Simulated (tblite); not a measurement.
## Geometry relaxation, with input and output: C4H5ClO2Si (part 1 of 4)

C4H5ClO2Si, SMILES O=C=C(C=O)[SiH2]CCl, computed with GFN2-xTB geometry optimisation, gas phase (tblite 0.8.0).

It belongs to a series of runs on one base structure; here: SiH2 inserted into a C-C bond.

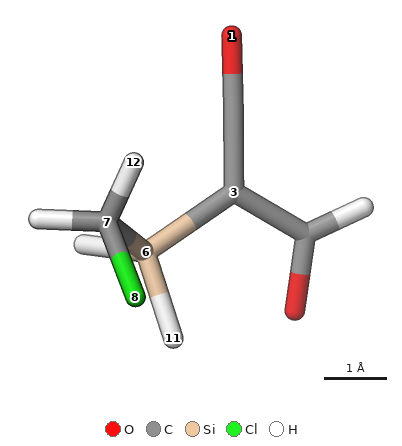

The starting structure (stick view, seen at a tilt; atoms are numbered from 1 in the order of the input).

Summary:

- outcome: converged
- total energy: −693.2487 eV
- hardware: 1 CPU thread, shared host
- wall time: 1.5 s
- peak memory: 0.18 GiB

Input file:
```
{"job": {"kind": "relax", "xc": "GFN2-xTB", "basis": "xTB"}, "charge": 0, "multiplicity": 1}
O     -0.956400     2.897900    -0.430600
C     -0.985700     1.673400    -0.292600
C     -1.009600     0.359200    -0.116200
C     -2.144300    -0.429600    -0.602600
O     -2.170800    -1.648200    -0.190100
Si     0.366000    -0.498100     0.723300
C      2.031200     0.033500     0.076700
Cl     2.696200    -1.251400    -0.947200
H     -2.914000    -0.080100    -1.232200
H      0.192900    -0.252500     2.171000
H      0.250500    -1.939900     0.405600
H      1.929700     0.951000    -0.532500
H      2.710000     0.185200     0.949600
```

The first line tells a small driver script what to run in tblite; the rest is the geometry in Å.

Launched with:
```bash
OMP_NUM_THREADS=1 python <driver script> task.json out
```

Output:
```
step      E/eV     max force
  0    -692.25644    6.167
  1    -692.38842   12.424
  2    -692.84619    6.324
  3    -692.91453    3.149
  4    -693.01521    0.543
  5    -693.02983    0.322
  6    -693.04786    0.507
  7    -693.05655    0.284
  8    -693.05820    0.108
  9    -693.05988    0.144
 10    -693.06189    0.213
 11    -693.06479    0.234
 12    -693.06836    0.181
 13    -693.07198    0.174
 14    -693.07451    0.149
 15    -693.07592    0.102
 16    -693.07690    0.072
 17    -693.07791    0.086
 18    -693.07903    0.126
 19    -693.08027    0.125
 20    -693.08166    0.085
 21    -693.08329    0.095
 22    -693.08484    0.116
 23    -693.08590    0.096
 24    -693.08656    0.065
 25    -693.08715    0.067
 26    -693.08785    0.103
 27    -693.08868    0.124
 28    -693.08951    0.093
 29    -693.09026    0.076
 30    -693.09101    0.077
 31    -693.09185    0.115
 32    -693.09279    0.123
 33    -693.09387    0.110
 34    -693.09519    0.122
 35    -693.09689    0.151
 36    -693.09891    0.185
 37    -693.10100    0.174
 38    -693.10301    0.138
 39    -693.10507    0.140
 40    -693.10711    0.135
 41    -693.10867    0.197
 42    -693.10876    0.284
 43    -693.11044    0.090
 44    -693.11117    0.074
 45    -693.11315    0.118
 46    -693.11496    0.189
 47    -693.11914    0.271
 48    -693.12311    0.249
 49    -693.13000    0.231
 50    -693.13523    0.216
 51    -693.13998    0.282
 52    -693.14337    0.323
 53    -693.15131    0.208
 54    -693.15978    0.156
 55    -693.17076    0.306
 56    -693.17703    0.313
 57    -693.18925    0.400
 58    -693.19779    0.555
 59    -693.20582    0.342
 60    -693.20791    0.441
 61    -693.20696    0.802
 62    -693.21868    0.120
 63    -693.22057    0.114
 64    -693.22259    0.121
 65    -693.22379    0.129
 66    -693.22646    0.116
 67    -693.22841    0.103
 68    -693.22967    0.101
 69    -693.23041    0.083
 70    -693.23127    0.072
 71    -693.23210    0.070
 72    -693.23304    0.103
 73    -693.23408    0.129
 74    -693.23519    0.117
 75    -693.23644    0.106
 76    -693.23779    0.107
 77    -693.23941    0.098
 78    -693.24013    0.102
 79    -693.24087    0.078
 80    -693.24129    0.054
 81    -693.24180    0.049
 82    -693.24223    0.044
 83    -693.24257    0.041
 84    -693.24281    0.035
 85    -693.24308    0.049
 86    -693.24348    0.055
 87    -693.24411    0.066
 88    -693.24489    0.079
 89    -693.24561    0.072
 90    -693.24602    0.047
 91    -693.24620    0.031
 92    -693.24632    0.031
 93    -693.24645    0.040
 94    -693.24663    0.039
 95    -693.24684    0.064
 96    -693.24705    0.070
 97    -693.24722    0.044
 98    -693.24733    0.024
 99    -693.24741    0.026
100    -693.24747    0.041
101    -693.24755    0.046
102    -693.24764    0.026
103    -693.24773    0.026
104    -693.24783    0.036
105    -693.24797    0.061
106    -693.24815    0.074
107    -693.24833    0.055
108    -693.24845    0.022
109    -693.24851    0.018
110    -693.24853    0.022
111    -693.24855    0.016
112    -693.24857    0.011
113    -693.24860    0.014
114    -693.24862    0.017
115    -693.24864    0.019
116    -693.24867    0.016
117    -693.24870    0.016
118    -693.24873    0.010
```

Trajectory as extended XYZ (Å, eV, eV/Å), 61 of the 119 frames kept, from step=0 to step=118:
```
13
Properties=species:S:1:pos:R:3:forces:R:3 step=0 energy=-692.25644
O    -0.9564    2.8979   -0.4306   -0.0720  -6.0710   0.7530
C    -0.9857    1.6734   -0.2926    0.0260   4.3940  -0.6140
C    -1.0096    0.3592   -0.1162   -2.0160   3.0160  -1.8370
C    -2.1443   -0.4296   -0.6026    1.7520  -5.0640   3.0520
O    -2.1708   -1.6482   -0.1901   -0.3890   4.0400  -1.6940
Si    0.3660   -0.4981    0.7233   -0.0610  -2.2060   1.3550
C     2.0312    0.0335    0.0767    0.7390   0.9870   0.3550
Cl    2.6962   -1.2514   -0.9472    0.2000   0.0420  -0.1090
H    -2.9140   -0.0801   -1.2322   -0.5710   0.7050  -0.6060
H     0.1929   -0.2525    2.1710    0.1250   0.0680  -0.1590
H     0.2505   -1.9399    0.4056   -0.0250   0.4150   0.1360
H     1.9297    0.9510   -0.5325    0.5080  -0.3870   0.3370
H     2.7100    0.1852    0.9496   -0.2160   0.0620  -0.9690
13
Properties=species:S:1:pos:R:3:forces:R:3 step=2 energy=-692.84619
O    -0.9549    2.8586   -0.4241    0.0840  -3.2640   0.4430
C    -0.9901    1.6675   -0.2960   -0.0950   6.2550  -0.9240
C    -1.0441    0.4252   -0.1510   -0.1440  -3.1390   0.2080
C    -2.1133   -0.4788   -0.5613   -0.5050   0.8340  -0.4860
O    -2.1802   -1.6159   -0.2083   -0.0020  -0.8480   0.2790
Si    0.3593   -0.5373    0.7468   -0.4410  -0.0520   0.0310
C     2.0436    0.0513    0.0841   -0.3190  -0.0690   0.1080
Cl    2.7007   -1.2496   -0.9492    0.1430   0.1540  -0.0100
H    -2.9198   -0.0671   -1.2402    0.6800   0.0850   0.4310
H     0.1958   -0.2512    2.1691    0.0320   0.0600   0.1290
H     0.2498   -1.9336    0.4083   -0.1100  -0.2620  -0.0200
H     1.9412    0.9439   -0.5258    0.3640   0.0540   0.0750
H     2.7075    0.1874    0.9299    0.3110   0.1930  -0.2660
13
Properties=species:S:1:pos:R:3:forces:R:3 step=4 energy=-693.01521
O    -0.9514    2.8493   -0.4211    0.1310  -0.1030   0.0830
C    -0.9958    1.6971   -0.3048   -0.2530  -0.3790  -0.1570
C    -1.0438    0.4040   -0.1514   -0.0890   0.4770  -0.2430
C    -2.1226   -0.4741   -0.5662   -0.0200  -0.0930   0.1050
O    -2.1809   -1.6235   -0.2063   -0.1010  -0.0880  -0.0340
Si    0.3487   -0.5397    0.7473   -0.3030  -0.1330   0.0590
C     2.0372    0.0501    0.0867   -0.1930  -0.0300   0.0940
Cl    2.7038   -1.2459   -0.9493    0.1080   0.1590   0.0050
H    -2.9075   -0.0643   -1.2326    0.2570   0.1850   0.1400
H     0.1969   -0.2499    2.1721    0.0420   0.0470   0.1050
H     0.2478   -1.9389    0.4083   -0.0820  -0.2100   0.0110
H     1.9492    0.9449   -0.5240    0.2900   0.0220   0.0800
H     2.7140    0.1915    0.9237    0.2140   0.1460  -0.2480
13
Properties=species:S:1:pos:R:3:forces:R:3 step=6 energy=-693.04786
O    -0.9433    2.8435   -0.4162    0.0900   0.0900   0.0190
C    -1.0103    1.6921   -0.3163   -0.0950   0.2500  -0.1380
C    -1.0510    0.4121   -0.1639   -0.0100  -0.5060   0.0320
C    -2.1230   -0.4802   -0.5593   -0.0160   0.2980  -0.1110
O    -2.1864   -1.6268   -0.2086   -0.0690  -0.3700   0.1180
Si    0.3306   -0.5480    0.7509   -0.0680   0.0000  -0.0120
C     2.0266    0.0490    0.0923   -0.0460  -0.0010   0.0250
Cl    2.7103   -1.2364   -0.9491    0.0480   0.1140   0.0100
H    -2.8926   -0.0529   -1.2245    0.0500   0.1330   0.0420
H     0.1993   -0.2470    2.1782    0.0020   0.0240   0.0440
H     0.2426   -1.9511    0.4091   -0.0930  -0.1190   0.0250
H     1.9665    0.9460   -0.5190    0.1150   0.0200   0.0560
H     2.7265    0.2002    0.9086    0.0930   0.0680  -0.1100
13
Properties=species:S:1:pos:R:3:forces:R:3 step=8 energy=-693.05820
O    -0.9356    2.8438   -0.4130    0.0320  -0.0430  -0.0080
C    -1.0209    1.6917   -0.3265    0.0330  -0.0170  -0.0180
C    -1.0540    0.4056   -0.1696    0.0270  -0.0570   0.0290
C    -2.1250   -0.4826   -0.5575   -0.0310  -0.0210  -0.0450
O    -2.1922   -1.6340   -0.2080   -0.0730  -0.0360   0.0120
Si    0.3202   -0.5533    0.7529    0.1070  -0.0170   0.0050
C     2.0203    0.0491    0.0959    0.0590   0.0320  -0.0110
Cl    2.7155   -1.2269   -0.9487    0.0190   0.0550  -0.0110
H    -2.8845   -0.0415   -1.2194   -0.0810   0.0640  -0.0150
H     0.2004   -0.2447    2.1826   -0.0150   0.0050  -0.0140
H     0.2358   -1.9615    0.4109   -0.0820  -0.0180   0.0460
H     1.9794    0.9476   -0.5142   -0.0130   0.0370   0.0230
H     2.7362    0.2071    0.8968    0.0190   0.0140   0.0060
13
Properties=species:S:1:pos:R:3:forces:R:3 step=10 energy=-693.06189
O    -0.9301    2.8408   -0.4130    0.0100  -0.1360  -0.0160
C    -1.0210    1.6881   -0.3311    0.0730  -0.1950   0.0450
C    -1.0527    0.3983   -0.1690   -0.0170   0.1700  -0.0550
C    -2.1285   -0.4860   -0.5605   -0.0270  -0.0440   0.0310
O    -2.2010   -1.6379   -0.2074   -0.0860   0.1170  -0.0780
Si    0.3264   -0.5564    0.7537    0.0270  -0.0140  -0.0010
C     2.0238    0.0521    0.0962    0.0360   0.0270   0.0040
Cl    2.7191   -1.2188   -0.9498    0.0380   0.0100  -0.0490
H    -2.8891   -0.0323   -1.2188   -0.0090  -0.0300   0.0410
H     0.1995   -0.2434    2.1827    0.0030   0.0010  -0.0230
H     0.2260   -1.9663    0.4158   -0.0490   0.0210   0.0470
H     1.9822    0.9518   -0.5105   -0.0340   0.0610   0.0000
H     2.7413    0.2107    0.8939    0.0360   0.0140   0.0540
13
Properties=species:S:1:pos:R:3:forces:R:3 step=12 energy=-693.06836
O    -0.9180    2.8250   -0.4147    0.0110  -0.1140  -0.0310
C    -1.0141    1.6723   -0.3370    0.0810  -0.1460   0.0700
C    -1.0511    0.3843   -0.1703   -0.0070   0.0510  -0.0850
C    -2.1375   -0.4904   -0.5655   -0.0300   0.0720   0.0920
O    -2.2264   -1.6401   -0.2115   -0.0740   0.1020  -0.1140
Si    0.3408   -0.5621    0.7543   -0.1400   0.0300  -0.0350
C     2.0345    0.0607    0.0970   -0.0190   0.0150   0.0330
Cl    2.7296   -1.2017   -0.9567    0.0520  -0.0150  -0.0780
H    -2.9000   -0.0168   -1.2143    0.0730  -0.1050   0.0780
H     0.1978   -0.2409    2.1806    0.0380   0.0000  -0.0230
H     0.2019   -1.9739    0.4301    0.0210   0.0610   0.0330
H     1.9840    0.9653   -0.5029   -0.0350   0.0370   0.0030
H     2.7540    0.2188    0.8933    0.0290   0.0110   0.0570
13
Properties=species:S:1:pos:R:3:forces:R:3 step=14 energy=-693.07451
O    -0.9042    2.8026   -0.4187    0.0420   0.0100  -0.0370
C    -1.0017    1.6512   -0.3393    0.0400   0.0460   0.0260
C    -1.0488    0.3675   -0.1757    0.0370  -0.1420  -0.0280
C    -2.1491   -0.4895   -0.5657   -0.0310   0.0690   0.0550
O    -2.2573   -1.6386   -0.2217   -0.0330  -0.0550  -0.0330
Si    0.3478   -0.5657    0.7526   -0.1060   0.0490  -0.0270
C     2.0444    0.0704    0.0998   -0.0560  -0.0220   0.0280
Cl    2.7435   -1.1839   -0.9683    0.0180   0.0420  -0.0300
H    -2.9080   -0.0061   -1.2057    0.0210  -0.0150   0.0160
H     0.1986   -0.2382    2.1768    0.0530   0.0090  -0.0130
H     0.1785   -1.9778    0.4469    0.0710   0.0490   0.0050
H     1.9834    0.9810   -0.4943   -0.0180  -0.0310   0.0360
H     2.7682    0.2276    0.8957   -0.0360  -0.0100   0.0010
13
Properties=species:S:1:pos:R:3:forces:R:3 step=16 energy=-693.07690
O    -0.8972    2.7947   -0.4222    0.0530   0.0200  -0.0250
C    -0.9952    1.6440   -0.3381    0.0090   0.0290  -0.0090
C    -1.0462    0.3591   -0.1802    0.0040  -0.0170  -0.0090
C    -2.1549   -0.4878   -0.5619   -0.0230  -0.0440  -0.0130
O    -2.2693   -1.6393   -0.2278   -0.0090  -0.0530   0.0180
Si    0.3442   -0.5644    0.7509    0.0340   0.0090   0.0180
C     2.0440    0.0720    0.1023   -0.0340  -0.0290   0.0000
Cl    2.7491   -1.1756   -0.9738   -0.0110   0.0640   0.0040
H    -2.9093   -0.0036   -1.2018   -0.0410   0.0570  -0.0130
H     0.2023   -0.2367    2.1749    0.0410   0.0180   0.0060
H     0.1757   -1.9760    0.4525    0.0650   0.0060  -0.0100
H     1.9820    0.9843   -0.4894   -0.0220  -0.0330   0.0380
H     2.7705    0.2297    0.8968   -0.0660  -0.0270  -0.0060
13
Properties=species:S:1:pos:R:3:forces:R:3 step=18 energy=-693.07903
O    -0.8864    2.7890   -0.4274    0.0530  -0.0290  -0.0060
C    -0.9888    1.6388   -0.3377   -0.0170  -0.0470  -0.0420
C    -1.0442    0.3514   -0.1853   -0.0610   0.1100   0.0000
C    -2.1619   -0.4896   -0.5595    0.0050  -0.0690  -0.0590
O    -2.2806   -1.6432   -0.2321    0.0060   0.0420   0.0160
Si    0.3429   -0.5627    0.7509    0.0620  -0.0410   0.0370
C     2.0407    0.0710    0.1047    0.0060  -0.0010  -0.0190
Cl    2.7531   -1.1632   -0.9788   -0.0120   0.0220  -0.0090
H    -2.9131    0.0027   -1.1986   -0.0360   0.0330   0.0200
H     0.2093   -0.2338    2.1739    0.0260   0.0260   0.0310
H     0.1791   -1.9740    0.4565    0.0510  -0.0330  -0.0160
H     1.9787    0.9848   -0.4820   -0.0380   0.0200   0.0110
H     2.7670    0.2293    0.8977   -0.0450  -0.0330   0.0350
13
Properties=species:S:1:pos:R:3:forces:R:3 step=20 energy=-693.08166
O    -0.8665    2.7787   -0.4352    0.0500  -0.0520   0.0060
C    -0.9808    1.6297   -0.3416   -0.0310  -0.0350  -0.0710
C    -1.0458    0.3425   -0.1910   -0.0580   0.0420   0.0400
C    -2.1713   -0.4944   -0.5616    0.0310   0.0340  -0.0400
O    -2.2975   -1.6475   -0.2366    0.0180   0.0780  -0.0080
Si    0.3459   -0.5634    0.7532   -0.0420  -0.0430   0.0100
C     2.0379    0.0708    0.1066    0.0210   0.0390  -0.0120
Cl    2.7587   -1.1437   -0.9872    0.0020  -0.0370  -0.0420
H    -2.9222    0.0145   -1.1925   -0.0060  -0.0400   0.0450
H     0.2205   -0.2275    2.1747    0.0110   0.0260   0.0370
H     0.1855   -1.9746    0.4621    0.0370  -0.0620  -0.0150
H     1.9711    0.9885   -0.4706   -0.0370   0.0740  -0.0130
H     2.7600    0.2268    0.9019    0.0030  -0.0240   0.0640
13
Properties=species:S:1:pos:R:3:forces:R:3 step=22 energy=-693.08484
O    -0.8367    2.7625   -0.4450    0.0370  -0.0170  -0.0080
C    -0.9726    1.6161   -0.3522   -0.0010   0.0460  -0.0550
C    -1.0514    0.3321   -0.1946    0.0130  -0.0860   0.0690
C    -2.1813   -0.4972   -0.5672    0.0090   0.1080   0.0420
O    -2.3180   -1.6484   -0.2426    0.0290   0.0110  -0.0240
Si    0.3469   -0.5674    0.7567   -0.0900  -0.0150  -0.0210
C     2.0357    0.0737    0.1082   -0.0100   0.0450   0.0110
Cl    2.7659   -1.1208   -1.0010   -0.0100  -0.0280  -0.0270
H    -2.9351    0.0272   -1.1817   -0.0040  -0.0660   0.0070
H     0.2358   -0.2175    2.1784   -0.0120   0.0060  -0.0060
H     0.1966   -1.9805    0.4681    0.0160  -0.0570  -0.0060
H     1.9587    0.9989   -0.4565   -0.0010   0.0620   0.0030
H     2.7512    0.2218    0.9118    0.0240  -0.0080   0.0160
13
Properties=species:S:1:pos:R:3:forces:R:3 step=24 energy=-693.08656
O    -0.8194    2.7542   -0.4506    0.0250   0.0210  -0.0340
C    -0.9689    1.6097   -0.3605    0.0370   0.0200   0.0010
C    -1.0543    0.3270   -0.1930    0.0200  -0.0110   0.0330
C    -2.1858   -0.4947   -0.5674   -0.0230   0.0200   0.0570
O    -2.3252   -1.6469   -0.2469    0.0310  -0.0270  -0.0090
Si    0.3428   -0.5710    0.7579    0.0060  -0.0200  -0.0120
C     2.0331    0.0772    0.1095   -0.0290   0.0120   0.0110
Cl    2.7681   -1.1110   -1.0090   -0.0410   0.0250   0.0160
H    -2.9418    0.0297   -1.1760   -0.0210  -0.0190  -0.0240
H     0.2428   -0.2121    2.1801   -0.0310  -0.0130  -0.0370
H     0.2047   -1.9869    0.4700    0.0010  -0.0250   0.0040
H     1.9524    1.0072   -0.4492    0.0220   0.0180   0.0290
H     2.7470    0.2182    0.9175    0.0040   0.0000  -0.0350
```

Hardware: one thread of Arm Neoverse N1. The machine was shared with other jobs.
